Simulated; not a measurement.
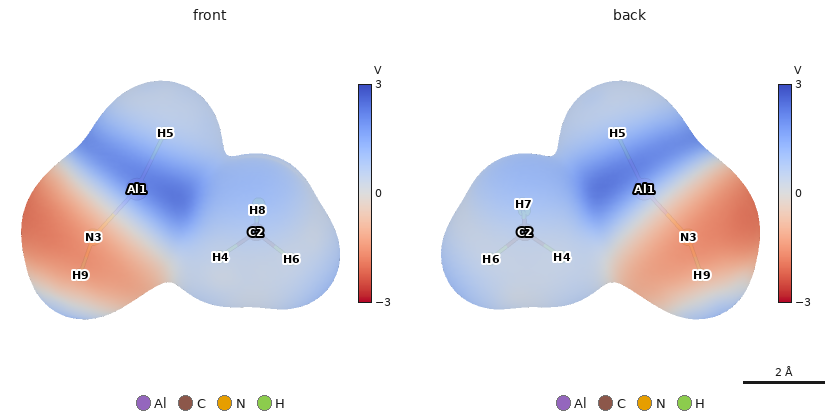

The picture shows: AlH2N···CH4. The molecular electrostatic potential painted on the density surface at 0.002 e/bohr³, seen from the front and from behind; the colour scale runs from red (negative) to blue (positive).

The product side of a reaction path; geometry: PBE0-D4/def2-TZVP.

Level of theory: RKS PBE0-D4/def2-TZVPP.

```yaml
atoms:
  - { symbol: Al, position_ang: [-1.1735, -0.2383, -1.1509] }
  - { symbol: C, position_ang: [0.7222, 0.5636, 1.2373] }
  - { symbol: N, position_ang: [-0.5140, -1.3707, -2.1102] }
  - { symbol: H, position_ang: [0.9377, -0.1813, 0.4649] }
  - { symbol: H, position_ang: [-2.1366, 0.8095, -0.5122] }
  - { symbol: H, position_ang: [1.5770, 0.6071, 1.9124] }
  - { symbol: H, position_ang: [0.5741, 1.5463, 0.7881] }
  - { symbol: H, position_ang: [-0.1646, 0.2787, 1.8046] }
  - { symbol: H, position_ang: [0.1776, -2.0150, -2.4339] }
```

### Which sites attract a positive test charge, and which a negative one?

A positive charge is drawn to the negative regions and a negative charge to the positive ones. The most negative region (about −2.0 V, or −46 kcal/mol for a unit charge) lies over N3, the most positive (about +2.3 V, or +53 kcal/mol for a unit charge) over Al1. N3 is a likely acceptor of a hydrogen bond.

The PBE0-D4/def2-TZVPP run behind this (9 atoms in its input) took 1.9 s (wall time) on 2 threads of Arm Neoverse V2. Launch command: `dft run in.yaml --threads 2 --pin off --events-out ev --progress --plain --max-ram 4352MiB`. The host was shared, so the time is rough. The program was a development build.
